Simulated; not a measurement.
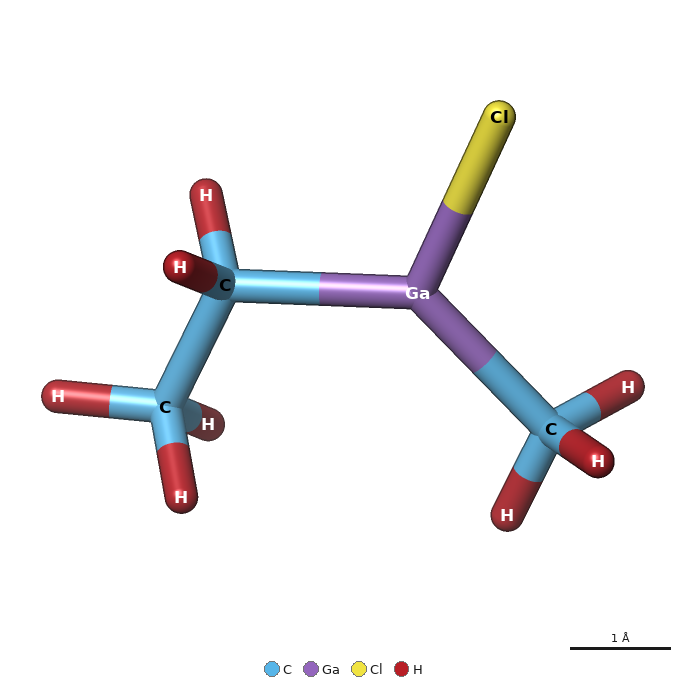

The structure as it stands in the input.

Input:

```yaml
crystal:
  periodic: [false, false, false]
  atoms:
    - {symbol: C, position_ang: [-1.325320, 1.080785, 0.826673]}
    - {symbol: C, position_ang: [-0.014766, 1.381696, 0.109726]}
    - {symbol: Ga, position_ang: [0.958488, -0.191612, -0.553987]}
    - {symbol: C, position_ang: [0.569450, -2.107715, -0.470375]}
    - {symbol: Cl, position_ang: [2.820035, 0.285853, -1.570198]}
    - {symbol: H, position_ang: [-1.815819, 1.996326, 1.170185]}
    - {symbol: H, position_ang: [-1.172931, 0.448481, 1.705375]}
    - {symbol: H, position_ang: [-2.034385, 0.560260, 0.177490]}
    - {symbol: H, position_ang: [0.677253, 1.926952, 0.760160]}
    - {symbol: H, position_ang: [-0.175579, 2.037545, -0.752395]}
    - {symbol: H, position_ang: [0.542842, -2.519527, -1.481668]}
    - {symbol: H, position_ang: [-0.379846, -2.315568, 0.024879]}
    - {symbol: H, position_ang: [1.370878, -2.618175, 0.068835]}
basis:
  gaussian: {orbitals: def2-SVP}
hamiltonian: {xc: {name: BLYP}, dispersion: d4}
md: {timestep: 0.5 fs, n_steps: 50, ensemble: nvt_nose_hoover, temperature: 500, initial_velocities: maxwell_boltzmann, seed: 412}
```

Command:

```sh
dft run in.yaml --threads 2 --pin off --events-out ev --progress --plain --max-ram 32768MiB --backend cpu
```

Output (its end):

```
mean field -68130.04346085 eV, -2503.7329169840 hartree, gradient 2.6e-5 eV, S^2 0.000000; 1 other end points of the search recorded, 0 dependent functions left out
the calculation of the forces begins
reference -68130.04381464 eV, -2503.7329299858 hartree; 37, 37 occupied and 95, 95 virtual orbitals, 1488 factors
md step    50: t =    25.00 fs  T =   255.8 K  F+E_penalty+E_count = -68130.62591557 eV  E_kin = 0.363644 eV  conserved = -68130.27233944 eV  (31 SCF iters, 3 dispersion substeps)
Total energy: -68130.62626936 eV, -2503.7543348020 hartree
Atom 0 at    -1.309526     1.049902     0.864690 Å, force    -0.590046     1.118160    -1.398274 eV/Å
Atom 1 at     0.006343     1.454869     0.120945 Å, force     0.335597     0.715063     1.588240 eV/Å
Atom 2 at     0.900666    -0.168605    -0.580643 Å, force     0.530306    -0.360730    -0.494403 eV/Å
Atom 3 at     0.658455    -2.165054    -0.424517 Å, force    -0.445709     0.497422     0.848623 eV/Å
Atom 4 at     2.878409     0.255643    -1.561274 Å, force    -0.355758    -0.054019     0.139686 eV/Å
Atom 5 at    -1.801019     1.824402     1.521333 Å, force     0.395612    -0.014865    -0.554025 eV/Å
Atom 6 at    -1.297288     0.167447     1.473929 Å, force     0.419523    -1.167882     0.589639 eV/Å
Atom 7 at    -1.982763     0.832561    -0.017036 Å, force    -0.228129     0.046461     0.870365 eV/Å
Atom 8 at     0.845348     1.883218     0.810530 Å, force    -1.092835    -0.402198    -0.698372 eV/Å
Atom 9 at    -0.283426     2.284634    -0.575279 Å, force     0.574528    -0.461815    -0.065717 eV/Å
Atom 10 at     0.554534    -2.667494    -1.368303 Å, force    -0.163650    -0.217258    -1.286536 eV/Å
Atom 11 at    -0.135874    -2.570894     0.224066 Å, force    -0.432412     0.379911     0.114876 eV/Å
Atom 12 at     1.559203    -2.587231     0.000439 Å, force     1.052970    -0.078249     0.345898 eV/Å
Dipole moment:    -0.533712    -0.101708     0.279951 e Å
```

The calculation finished and met its thresholds.

Cost: the run behind this (13 atoms in its input) took 1.9 min of wall time on 2 threads of AMD EPYC 7R13. The host was shared, and the program was a development build.
